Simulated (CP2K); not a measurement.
**SnH3O2 (SMILES [OH][SnH][OH]) at PM6**

What is the vertical doublet–quartet gap of SnH3O2 at PM6? 

Program for the calculation: CP2K 2026.2.

4 further runs of the same task are left out: 2 that didn't finish, 2 set aside as unsound or not needed. Runs told in other sessions of the task aren't counted.

## (1) The structure to begin with

SnH3O2: 6 atoms, total charge 0, spin state doublet. SMILES: `[OH][SnH][OH]`. The coordinates come from a PBE0-D4/def2-TZVP relaxation. This is one conformer, not always the lowest.

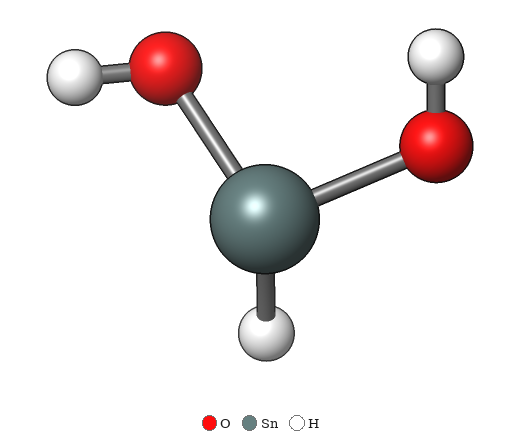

Viewed from a chosen angle; oxygen red, tin teal, hydrogen white.

## (2) A single-point energy at PM6

run.inp reads:

```
&GLOBAL
   PROJECT_NAME run
   RUN_TYPE ENERGY
   PRINT_LEVEL MEDIUM
&END

&FORCE_EVAL
   METHOD QUICKSTEP
   &DFT
      CHARGE 0
      MULTIPLICITY 2
      LSD T
      ! Quickstep
      &QS
         METHOD PM6
         EPS_DEFAULT 1.0E-10
         &SE
            &COULOMB
               CUTOFF [angstrom] 50
               RC_RANGE [angstrom] 0
            &END
            &EXCHANGE
               CUTOFF [angstrom] 50
               RC_RANGE [angstrom] 0
            &END
         &END
      &END
      ! isolated system
      &POISSON
         PERIODIC NONE
         POISSON_SOLVER ANALYTIC
      &END
      &SCF
         SCF_GUESS ATOMIC
         EPS_SCF 1.0E-06
         MAX_SCF 50
         &OT ON
            MINIMIZER CG
            PRECONDITIONER FULL_ALL
         &END
         &OUTER_SCF
            EPS_SCF 1.0E-06
            MAX_SCF 5
         &END
      &END
      ! extra output
      &PRINT
         &MOMENTS
            PERIODIC F
            REFERENCE COM
            MAX_MOMENT 1
         &END
         &MO_CUBES
            NLUMO 5
            NHOMO -1
            WRITE_CUBE F
         &END
         &HIRSHFELD OFF
         &END
      &END
   &END
   &SUBSYS
      &CELL
         ABC [angstrom] 13.3 12.9 12.4
         PERIODIC NONE
      &END
      &COORD
         UNIT bohr
         O     -2.3589451    -1.2938955    -0.4410621
         Sn     0.7880158     0.5716422    -1.2086688
         O      2.6718838    -0.0723765     1.9212846
         H     -3.4997728    -1.4804114    -1.8398374
         H      0.2430188     3.8287741    -1.1797560
         H      2.2349791    -1.6742973     2.6609234
      &END
      &TOPOLOGY
         &CENTER_COORDINATES
         &END
      &END
   &END
&END
```

Started as:

```
$ OMP_NUM_THREADS=1 cp2k.psmp run.inp > run.out
```

The log of the run:

```text
CP2K| version string:                                       CP2K version 2026.2
[...]
 GLOBAL| Method name                                                        CP2K
[...]
 GLOBAL| Run type                                                         ENERGY
[...]
                             - Atoms:                                          6
[...]
                             - Spherical basis functions:                     15
[...]
 Number of electrons:                                                         10
[...]
     1 OT CG       0.15E+00    0.0     0.26406580       -22.5209035219 -2.25E+01
[...]
     4 OT CG       0.11E+01    0.0     0.00000036       -25.6027056291 -1.79E-10
  *** SCF run converged in     4 steps ***
  Core-core repulsion energy [eV]:                            759.88944983002750
  Core Hamiltonian energy [eV]:                             -1191.27382201490764
  Two-electron integral energy [eV]:                         -530.60135690935056
  Electronic energy [eV]:                                   -1456.57450046958274
  Total energy [eV]:                                         -696.68505063955536
  Atomic reference energy [eV]:                               694.40912567777298
  Heat of formation [kcal/mol]:                               -52.48408060129830
[...]
 SE_DIPOLE| Moment [Debye]          0.32949929      -0.47794316       3.55019022
 SE_DIPOLE| Derivative [a.u.]       0.00000000       0.00000000       0.00000000
 *** WARNING in qs_scf_post_se.F:140 :: Printing of MO cube files not ***
 *** implemented for Semi-Empirical method.                           ***
 ENERGY| Total FORCE_EVAL ( QS ) energy [hartree]            -25.602705629088998
[...]
```

Run time: 1.5 s. Hardware: 1 thread of Intel Xeon 6975P-C (Granite Rapids), shared host; peak memory 0.2 GiB.

## (3) The quartet, same level

qs.inp reads:

```
&GLOBAL
    PROJECT qs
    RUN_TYPE ENERGY
    PRINT_LEVEL MEDIUM
&END

&FORCE_EVAL
    METHOD QUICKSTEP
    &DFT
        MULTIPLICITY 4
        SPIN_POLARIZED T
        ! Quickstep
        &QS
            METHOD PM6
            EPS_DEFAULT 1.0E-10
            &SE
                &COULOMB
                    CUTOFF [angstrom] 50
                    RC_RANGE [angstrom] 0
                &END
                &EXCHANGE
                    CUTOFF [angstrom] 50
                    RC_RANGE [angstrom] 0
                &END
            &END
        &END
        ! no periodic images
        &POISSON
            PERIODIC NONE
            POISSON_SOLVER ANALYTIC
        &END
        ! self-consistent field
        &SCF
            SCF_GUESS ATOMIC
            EPS_SCF 1.0E-06
            MAX_SCF 50
            &OT
                MINIMIZER CG
                PRECONDITIONER FULL_ALL
            &END
            &OUTER_SCF
                EPS_SCF 1.0E-06
                MAX_SCF 5
            &END
        &END
        ! extra output
        &PRINT
            &MOMENTS
                PERIODIC F
                REFERENCE COM
                MAX_MOMENT 1
            &END
            &MO_CUBES
                NLUMO 5
                NHOMO -1
                WRITE_CUBE F
            &END
            &HIRSHFELD OFF
            &END
        &END
    &END
    ! structure
    &SUBSYS
        &CELL
            ABC 13.3 12.9 12.4
            PERIODIC NONE
        &END
        &COORD
            UNIT bohr
            O     -2.3589451    -1.2938955    -0.4410621
            Sn     0.7880158     0.5716422    -1.2086688
            O      2.6718838    -0.0723765     1.9212846
            H     -3.4997728    -1.4804114    -1.8398374
            H      0.2430188     3.8287741    -1.1797560
            H      2.2349791    -1.6742973     2.6609234
        &END
        &TOPOLOGY
            &CENTER_COORDINATES
            &END
        &END
    &END
&END
```

Started as:

```
$ OMP_NUM_THREADS=1 cp2k.psmp -i qs.inp -o qs.out
```

The log of the run:

```text
CP2K| version string:                                       CP2K version 2026.2
[...]
 GLOBAL| Method name                                                        CP2K
[...]
 GLOBAL| Run type                                                         ENERGY
[...]
                             - Atoms:                                          6
[...]
                             - Spherical basis functions:                     15
[...]
 Number of electrons:                                                         11
[...]
     1 OT CG       0.15E+00    0.0     0.25018491       -22.5965311276 -2.26E+01
[...]
     6 OT CG       0.13E+01    0.0     0.00000072       -25.4271494651 -6.29E-10
  *** SCF run converged in     6 steps ***
  Core-core repulsion energy [eV]:                            759.88944983002750
  Core Hamiltonian energy [eV]:                             -1148.58044165430010
  Two-electron integral energy [eV]:                         -606.43386529525992
  Electronic energy [eV]:                                   -1451.79737430193018
  Total energy [eV]:                                         -691.90792447190256
  Atomic reference energy [eV]:                               694.40912567777298
  Heat of formation [kcal/mol]:                                57.67907461508145
[...]
 SE_DIPOLE| Moment [Debye]         -1.93328443      -0.32817615      -0.19402030
 SE_DIPOLE| Derivative [a.u.]       0.00000000       0.00000000       0.00000000
 *** WARNING in qs_scf_post_se.F:140 :: Printing of MO cube files not ***
 *** implemented for Semi-Empirical method.                           ***
 ENERGY| Total FORCE_EVAL ( QS ) energy [hartree]            -25.427149465064588
[...]
```

Run time: 2.1 s. Hardware: 1 thread of Intel Xeon 6975P-C (Granite Rapids), shared host; peak memory 0.2 GiB.

## (4) Outcome

Level: PM6.

```
                                        quantity           value
                           doublet: total energy    -25.60271 Eh
                          doublet: dipole moment          3.60 D
                      doublet: heat of formation  -52.5 kcal/mol
                           quartet: total energy    -25.42715 Eh
                          quartet: dipole moment          1.97 D
                      quartet: heat of formation   57.7 kcal/mol
vertical energy of the quartet above the doublet        4.777 eV
```

**Reading.** At this shape the quartet lies 4.78 eV (110 kcal/mol) above the doublet.
